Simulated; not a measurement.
# Tellurium, beta-Sn type under RPBE: structure, energy and stiffness, part 2 of 2

What does RPBE give for tellurium in the beta-Sn type structure? We relax it, solve it on a dense k-mesh, then scale the cell to 7 volumes from 88 to 112 % of the relaxed one and try a fit of the equation of state. Spin polarisation is left out. The k-meshes are 11×11×8 for the relaxation; 19×19×10 for the dense run; 13×13×7 for the volumes.

DFT, RPBE, plane waves (420 eV) with PAW, scalar-relativistic.

### Step 4. At 88 % of the relaxed volume

Input file input.yaml:

```yaml
crystal:
  lattice:
    - [-4.5280067736, 4.1524598655, 1.5170772753]
    - [4.1524598655, -4.5280067736, 1.5170772753]
    - [3.9807578675, 3.9807578675, -2.2048921253]
  atoms:
    - { symbol: Te, position: [0.0786997116, 0.9213002884, 0.0] }
    - { symbol: Te, position: [0.6713002884, 0.3286997116, 0.5] }
hamiltonian:
  xc: rpbe
  pseudopotentials:
    kind: paw
    paw:
      Te: "pseudopotentials/Te.paw"
basis:
  ecutwfc: 420
  fft_grid_basis: typed
kpoints:
  mp_grid: { grid: [13, 13, 7], shift: [0, 0, 0] }
magnetization:
  spin_polarized: false
scf:
  occupations: { method: fermi_dirac, width: 0.1 }
  lower_state_search: "off"
output:
  stress: true
```

Output (excerpt; [...] marks lines left out):

```text
Warning: RAYON_NUM_THREADS=2 ignored (pool sized by the plan → 2); use --threads N
[...]
Pseudopotentials: kind: paw
Pseudopotential: Te, paw, valence charge 16, recommended cutoff 420 eV (normal), <dir>
Functional definition: RPBE
[...]
Crystal: 2 atoms, lattice volume = 97.657 Å³
Basis set: ecut = 420 eV, 1905 PW (Γ)
Bands: 20, of which v1, the nominal top of the filled ones, is band 16 counted from 1 (15 counted from 0)
Symmetry: 4 space group operations
Space group: C2/c (ITA 15), of the structure as read, at distance tolerance 4.6e-5 Å
k-points: 322 of 1183
[...]
SCF iter   1: F=—  HF=-13977.388384 eV  |F-HF|=—  |Δ(HF+E_count)|=         —  Δρ=2.42e-3  dr2=4.65e-3  ethr=1.77e-3  ⟨swp⟩=6.9  Hψ=33967  notcnv=0
[...]
SCF iter   6: F=-13977.389376 eV  HF=-13977.389376 eV  |F-HF|=2.18e-8  |Δ(HF+E_count)|=   1.20e-7  Δρ=5.17e-6  dr2=2.67e-8  ethr=3.13e-10  ⟨swp⟩=5.1  Hψ=22464  notcnv=0
[...]
SCF converged after 6 iterations
Free energy (F): -13977.389376 eV
[...]
E sigma→0 (E₀):  -13977.373967 eV
Entropy (-TS):   -0.030818 eV (-15.409 meV/atom)
Fermi energy:    4.837653 eV
[...]
--- Stress (GPa, compression-positive) ---
        3.794495       2.796706       0.156987
        2.796706       3.794495       0.156987
        0.156987       0.156987       5.245982
  P = ⅓ Tr σ = 4.2783 GPa (42.783 kbar)
```

Wall time 14 s (2 threads of Arm Neoverse V1, shared host); peak memory 0.72 GiB.

### Step 5. At 92 % of the relaxed volume

input.yaml, as its differences from that of step 4:

```diff
@@ -2,5 +2,5 @@
   lattice:
-    - [-4.5280067736, 4.1524598655, 1.5170772753]
-    - [4.1524598655, -4.5280067736, 1.5170772753]
-    - [3.9807578675, 3.9807578675, -2.2048921253]
+    - [-4.5955989294, 4.2144460171, 1.5397235585]
+    - [4.2144460171, -4.5955989294, 1.5397235585]
+    - [4.0401809247, 4.0401809247, -2.2378058154]
   atoms:
@@ -26 +26,5 @@
   stress: true
+  write_density: true
+  write_potential: true
+  elf: true
+  volumetric_format: npy
```

Output (excerpt; [...] marks lines left out):

```text
Warning: RAYON_NUM_THREADS=2 ignored (pool sized by the plan → 2); use --threads N
[...]
[... 3 set-up lines as earlier in the session ...]
[...]
Crystal: 2 atoms, lattice volume = 102.096 Å³
Basis set: ecut = 420 eV, 1997 PW (Γ)
Bands: 20, of which v1, the nominal top of the filled ones, is band 16 counted from 1 (15 counted from 0)
[... 1 set-up line as earlier in the session ...]
Space group: C2/c (ITA 15), of the structure as read, at distance tolerance 4.7e-5 Å
k-points: 322 of 1183
[...]
SCF iter   1: F=—  HF=-13977.482008 eV  |F-HF|=—  |Δ(HF+E_count)|=         —  Δρ=2.22e-3  dr2=3.78e-3  ethr=1.77e-3  ⟨swp⟩=6.8  Hψ=33694  notcnv=0
[...]
SCF iter   6: F=-13977.483003 eV  HF=-13977.483003 eV  |F-HF|=1.94e-8  |Δ(HF+E_count)|=   1.47e-7  Δρ=5.14e-6  dr2=2.69e-8  ethr=3.13e-10  ⟨swp⟩=11.6  Hψ=46427  notcnv=0
[...]
SCF converged after 6 iterations
Free energy (F): -13977.483003 eV
[...]
E sigma→0 (E₀):  -13977.466553 eV
Entropy (-TS):   -0.032899 eV (-16.450 meV/atom)
Fermi energy:    4.332616 eV
[...]
--- Stress (GPa, compression-positive) ---
        2.212176       1.645929       0.098232
        1.645929       2.212176       0.098232
        0.098232       0.098232       3.214348
  P = ⅓ Tr σ = 2.5462 GPa (25.462 kbar)
--- Band table (eV; the first three rows and the last of 322) ---
  k-point 0: bands = ["-33.0427", "-32.9767", "-32.9446", "-32.9319", "-32.8599", "-32.8047", "-32.7623", "-32.7574", "-32.7571", "-32.7484", "-9.1411", "-5.9300", "-1.2686", "1.5730", "2.3359", "5.7397", "6.2114", "7.9149", "8.6783", "10.7137"]
[...]
```

Run time: 22 s. Hardware: 2 threads of Arm Neoverse V1, shared host; peak memory 0.73 GiB.

### Step 6. At 96 % of the relaxed volume

input.yaml, as its differences from that of step 5:

```diff
@@ -2,5 +2,5 @@
   lattice:
-    - [-4.5955989294, 4.2144460171, 1.5397235585]
-    - [4.2144460171, -4.5955989294, 1.5397235585]
-    - [4.0401809247, 4.0401809247, -2.2378058154]
+    - [-4.6612592137, 4.2746605241, 1.5617225815]
+    - [4.2746605241, -4.6612592137, 1.5617225815]
+    - [4.097905594, 4.097905594, -2.2697787897]
   atoms:
```

Output (excerpt; [...] marks lines left out):

```text
Warning: RAYON_NUM_THREADS=2 ignored (pool sized by the plan → 2); use --threads N
[...]
[... 3 set-up lines as earlier in the session ...]
[...]
Crystal: 2 atoms, lattice volume = 106.535 Å³
Basis set: ecut = 420 eV, 2065 PW (Γ)
Bands: 20, of which v1, the nominal top of the filled ones, is band 16 counted from 1 (15 counted from 0)
[... 2 set-up lines as earlier in the session ...]
k-points: 322 of 1183
[...]
SCF iter   1: F=—  HF=-13977.532902 eV  |F-HF|=—  |Δ(HF+E_count)|=         —  Δρ=2.05e-3  dr2=3.09e-3  ethr=1.77e-3  ⟨swp⟩=6.7  Hψ=33502  notcnv=0
[...]
SCF iter   6: F=-13977.533726 eV  HF=-13977.533726 eV  |F-HF|=2.01e-8  |Δ(HF+E_count)|=   1.30e-7  Δρ=4.89e-6  dr2=2.44e-8  ethr=3.13e-10  ⟨swp⟩=11.7  Hψ=46634  notcnv=0
[...]
SCF converged after 6 iterations
Free energy (F): -13977.533726 eV
[...]
E sigma→0 (E₀):  -13977.516277 eV
Entropy (-TS):   -0.034898 eV (-17.449 meV/atom)
Fermi energy:    3.871680 eV
[...]
--- Stress (GPa, compression-positive) ---
        0.951563       0.730218       0.048492
        0.730218       0.951563       0.048492
        0.048492       0.048492       1.598791
  P = ⅓ Tr σ = 1.1673 GPa (11.673 kbar)
--- Band table (eV; the first three rows and the last of 322) ---
  k-point 0: bands = ["-33.4154", "-33.3596", "-33.3302", "-33.3213", "-33.2420", "-33.1941", "-33.1509", "-33.1467", "-33.1423", "-33.1346", "-9.3025", "-6.3040", "-1.4575", "1.2986", "2.0005", "5.2925", "5.6600", "7.5257", "7.9489", "10.2770"]
[...]
```

It took 23 s on 2 threads of Arm Neoverse V1, shared host; peak memory 0.75 GiB.

### Step 7. At 100 % of the relaxed volume

input.yaml, as its differences from that of step 6:

```diff
@@ -2,5 +2,5 @@
   lattice:
-    - [-4.6612592137, 4.2746605241, 1.5617225815]
-    - [4.2746605241, -4.6612592137, 1.5617225815]
-    - [4.097905594, 4.097905594, -2.2697787897]
+    - [-4.7251200153, 4.333224795, 1.5831187003]
+    - [4.333224795, -4.7251200153, 1.5831187003]
+    - [4.1540482636, 4.1540482636, -2.300875514]
   atoms:
```

Output (excerpt; [...] marks lines left out):

```text
Warning: RAYON_NUM_THREADS=2 ignored (pool sized by the plan → 2); use --threads N
[...]
[... 3 set-up lines as earlier in the session ...]
[...]
Crystal: 2 atoms, lattice volume = 110.974 Å³
Basis set: ecut = 420 eV, 2169 PW (Γ)
Bands: 20, of which v1, the nominal top of the filled ones, is band 16 counted from 1 (15 counted from 0)
[... 2 set-up lines as earlier in the session ...]
k-points: 322 of 1183
[...]
SCF iter   1: F=—  HF=-13977.549577 eV  |F-HF|=—  |Δ(HF+E_count)|=         —  Δρ=1.91e-3  dr2=2.56e-3  ethr=1.77e-3  ⟨swp⟩=6.7  Hψ=33336  notcnv=0
[...]
SCF iter   6: F=-13977.550273 eV  HF=-13977.550273 eV  |F-HF|=2.50e-8  |Δ(HF+E_count)|=   9.34e-8  Δρ=4.52e-6  dr2=2.13e-8  ethr=3.13e-10  ⟨swp⟩=11.9  Hψ=50312  notcnv=0
[...]
SCF converged after 6 iterations
Free energy (F): -13977.550273 eV
[...]
E sigma→0 (E₀):  -13977.531826 eV
Entropy (-TS):   -0.036895 eV (-18.448 meV/atom)
Fermi energy:    3.449327 eV
[...]
--- Stress (GPa, compression-positive) ---
       -0.053277       0.001413       0.006366
        0.001413      -0.053277       0.006366
        0.006366       0.006366       0.312056
  P = ⅓ Tr σ = 0.0685 GPa (0.685 kbar)
--- Band table (eV; the first three rows and the last of 322) ---
  k-point 0: bands = ["-33.7613", "-33.7139", "-33.6871", "-33.6810", "-33.5958", "-33.5541", "-33.5100", "-33.5064", "-33.4987", "-33.4918", "-9.4542", "-6.6510", "-1.6295", "1.0447", "1.6903", "4.8743", "5.1514", "7.1643", "7.2801", "9.8726"]
[...]
```

Run time: 24 s. Hardware: 2 threads of Arm Neoverse V1, shared host; peak memory 0.77 GiB.

### Step 8. At 104 % of the relaxed volume

input.yaml, as its differences from that of step 7:

```diff
@@ -2,5 +2,5 @@
   lattice:
-    - [-4.7251200153, 4.333224795, 1.5831187003]
-    - [4.333224795, -4.7251200153, 1.5831187003]
-    - [4.1540482636, 4.1540482636, -2.300875514]
+    - [-4.7872997776, 4.3902474499, 1.6039515986]
+    - [4.3902474499, -4.7872997776, 1.6039515986]
+    - [4.2087130622, 4.2087130622, -2.331153664]
   atoms:
@@ -26,5 +26 @@
   stress: true
-  write_density: true
-  write_potential: true
-  elf: true
-  volumetric_format: npy
```

Output (excerpt; [...] marks lines left out):

```text
Warning: RAYON_NUM_THREADS=2 ignored (pool sized by the plan → 2); use --threads N
[...]
[... 3 set-up lines as earlier in the session ...]
[...]
Crystal: 2 atoms, lattice volume = 115.413 Å³
Basis set: ecut = 420 eV, 2283 PW (Γ)
Bands: 20, of which v1, the nominal top of the filled ones, is band 16 counted from 1 (15 counted from 0)
[... 1 set-up line as earlier in the session ...]
Space group: C2/c (ITA 15), of the structure as read, at distance tolerance 4.9e-5 Å
k-points: 322 of 1183
[...]
SCF iter   1: F=—  HF=-13977.539021 eV  |F-HF|=—  |Δ(HF+E_count)|=         —  Δρ=1.79e-3  dr2=2.16e-3  ethr=1.77e-3  ⟨swp⟩=6.7  Hψ=33227  notcnv=0
[...]
SCF iter   6: F=-13977.539592 eV  HF=-13977.539592 eV  |F-HF|=2.54e-8  |Δ(HF+E_count)|=   5.38e-8  Δρ=4.36e-6  dr2=1.99e-8  ethr=3.13e-10  ⟨swp⟩=5.6  Hψ=25322  notcnv=0
[...]
SCF converged after 6 iterations
Free energy (F): -13977.539592 eV
[...]
E sigma→0 (E₀):  -13977.520120 eV
Entropy (-TS):   -0.038944 eV (-19.472 meV/atom)
Fermi energy:    3.060854 eV
[...]
--- Stress (GPa, compression-positive) ---
       -0.853573      -0.578094      -0.029147
       -0.578094      -0.853573      -0.029147
       -0.029147      -0.029147      -0.712184
  P = ⅓ Tr σ = -0.8064 GPa (-8.064 kbar)
```

Wall time 16 s (2 threads of Arm Neoverse V1, shared host); peak memory 0.78 GiB.

### Step 9. At 108 % of the relaxed volume

input.yaml, as its differences from that of step 8:

```diff
@@ -2,5 +2,5 @@
   lattice:
-    - [-4.7872997776, 4.3902474499, 1.6039515986]
-    - [4.3902474499, -4.7872997776, 1.6039515986]
-    - [4.2087130622, 4.2087130622, -2.331153664]
+    - [-4.8479049428, 4.4458261026, 1.6242569389]
+    - [4.4458261026, -4.8479049428, 1.6242569389]
+    - [4.2619935672, 4.2619935672, -2.3606650711]
   atoms:
```

Output (excerpt; [...] marks lines left out):

```text
Warning: RAYON_NUM_THREADS=2 ignored (pool sized by the plan → 2); use --threads N
[...]
[... 3 set-up lines as earlier in the session ...]
[...]
Crystal: 2 atoms, lattice volume = 119.852 Å³
Basis set: ecut = 420 eV, 2359 PW (Γ)
Bands: 20, of which v1, the nominal top of the filled ones, is band 16 counted from 1 (15 counted from 0)
[... 2 set-up lines as earlier in the session ...]
k-points: 322 of 1183
[...]
SCF iter   1: F=—  HF=-13977.506732 eV  |F-HF|=—  |Δ(HF+E_count)|=         —  Δρ=1.70e-3  dr2=1.89e-3  ethr=1.77e-3  ⟨swp⟩=6.6  Hψ=33065  notcnv=0
[...]
SCF iter   6: F=-13977.507241 eV  HF=-13977.507241 eV  |F-HF|=2.70e-8  |Δ(HF+E_count)|=   2.12e-9  Δρ=4.29e-6  dr2=1.95e-8  ethr=3.13e-10  ⟨swp⟩=5.6  Hψ=25504  notcnv=0
[...]
SCF converged after 6 iterations
Free energy (F): -13977.507241 eV
[...]
E sigma→0 (E₀):  -13977.486712 eV
Entropy (-TS):   -0.041059 eV (-20.530 meV/atom)
Fermi energy:    2.702318 eV
[...]
--- Stress (GPa, compression-positive) ---
       -1.489833      -1.037682      -0.058893
       -1.037682      -1.489833      -0.058893
       -0.058893      -0.058893      -1.525087
  P = ⅓ Tr σ = -1.5016 GPa (-15.016 kbar)
```

Run time: 16 s. Hardware: 2 threads of Arm Neoverse V1, shared host; peak memory 0.81 GiB.

### Step 10. At 112 % of the relaxed volume

input.yaml, as its differences from that of step 9:

```diff
@@ -2,5 +2,5 @@
   lattice:
-    - [-4.8479049428, 4.4458261026, 1.6242569389]
-    - [4.4458261026, -4.8479049428, 1.6242569389]
-    - [4.2619935672, 4.2619935672, -2.3606650711]
+    - [-4.907031562, 4.500048838, 1.6440669027]
+    - [4.500048838, -4.907031562, 1.6440669027]
+    - [4.3139742215, 4.3139742215, -2.3894565071]
   atoms:
@@ -26 +26,5 @@
   stress: true
+  write_density: true
+  write_potential: true
+  elf: true
+  volumetric_format: npy
```

Output (excerpt; [...] marks lines left out):

```text
Warning: RAYON_NUM_THREADS=2 ignored (pool sized by the plan → 2); use --threads N
[...]
[... 3 set-up lines as earlier in the session ...]
[...]
Crystal: 2 atoms, lattice volume = 124.291 Å³
Basis set: ecut = 420 eV, 2441 PW (Γ)
Bands: 20, of which v1, the nominal top of the filled ones, is band 16 counted from 1 (15 counted from 0)
[... 1 set-up line as earlier in the session ...]
Space group: C2/c (ITA 15), of the structure as read, at distance tolerance 5.0e-5 Å
k-points: 322 of 1183
[...]
SCF iter   1: F=—  HF=-13977.457203 eV  |F-HF|=—  |Δ(HF+E_count)|=         —  Δρ=1.62e-3  dr2=1.73e-3  ethr=1.77e-3  ⟨swp⟩=6.6  Hψ=32882  notcnv=0
[...]
SCF iter   6: F=-13977.457725 eV  HF=-13977.457725 eV  |F-HF|=2.68e-8  |Δ(HF+E_count)|=   8.02e-8  Δρ=4.30e-6  dr2=2.01e-8  ethr=3.13e-10  ⟨swp⟩=8.9  Hψ=49830  notcnv=0
[...]
SCF converged after 6 iterations
Free energy (F): -13977.457725 eV
[...]
E sigma→0 (E₀):  -13977.436107 eV
Entropy (-TS):   -0.043236 eV (-21.618 meV/atom)
Fermi energy:    2.370338 eV
[...]
--- Stress (GPa, compression-positive) ---
       -1.993343      -1.401035      -0.083640
       -1.401035      -1.993343      -0.083640
       -0.083640      -0.083640      -2.167163
  P = ⅓ Tr σ = -2.0513 GPa (-20.513 kbar)
--- Band table (eV; the first three rows and the last of 322) ---
  k-point 0: bands = ["-34.6622", "-34.6324", "-34.6122", "-34.6112", "-34.5146", "-34.4865", "-34.4395", "-34.4371", "-34.4228", "-34.4181", "-9.8613", "-7.5562", "-2.0641", "0.3848", "0.8854", "3.7630", "3.8423", "5.5732", "6.2210", "8.8223"]
[...]
```

It took 24 s on 2 threads of Arm Neoverse V1, shared host; peak memory 0.82 GiB.

### Step 11. The equation of state

All volumes keep the relaxed shape and fractional coordinates.

| V (Å³/atom) | E − E₀ (meV/atom) | P from the stress (GPa) | P from the fit (GPa) |
| --- | --- | --- | --- |
| 48.828 | 78.9 | 4.28 | 4.25 |
| 51.048 | 32.6 | 2.55 | 2.51 |
| 53.267 | 7.8 | 1.17 | 1.13 |
| 55.487 | 0.0 | 0.07 | 0.03 |
| 57.706 | 5.8 | -0.81 | -0.84 |
| 59.926 | 22.5 | -1.50 | -1.54 |
| 62.145 | 47.9 | -2.05 | -2.10 |

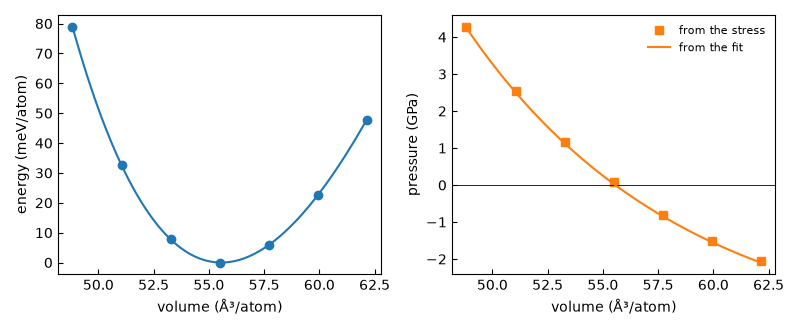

Energy and pressure against volume; the lines are the Birch-Murnaghan fit.

A third-order Birch-Murnaghan fit gives V₀ = 55.561 Å³/atom, B₀ = 24 GPa and B₀′ = 4.7; it misses no point by more than 0.02 meV/atom.

### Step 12. Results

This closing draws on all 2 parts.

| quantity | value |
| --- | --- |
| space group (spins left aside) | C2/c (No. 15) |
| conventional cell | a = 3.214 Å, b = 12.810 Å, c = 5.390 Å, β = 90.69° |
| volume | 55.487 Å³/atom |
| shortest distance | 2.945 Å |
| gap on the mesh | none (levels filled in part) |
| relative to trigonal tellurium | +81 meV/atom |
| highest ELF outside the cores | 0.87, 1.40 Å from the nearest atom |
| V₀, B₀, B₀′ | 55.561 Å³/atom, 24 GPa, 4.7 |

**Reading.** From the guessed start the volume grew by 83.3 % in 41 steps. What began as beta-Sn type has relaxed into C2/c. What follows belongs to that structure, not to the type named at the start. The mesh has less symmetry than the lattice, which may have let the distortion in. Against the reference form of tellurium (trigonal tellurium, computed apart with the same settings) it stands 81 meV/atom higher. Levels at the Fermi energy are filled in part, as in a metal. B₀ comes out at 24 GPa; letting shape and positions relax at each volume could only lower it.
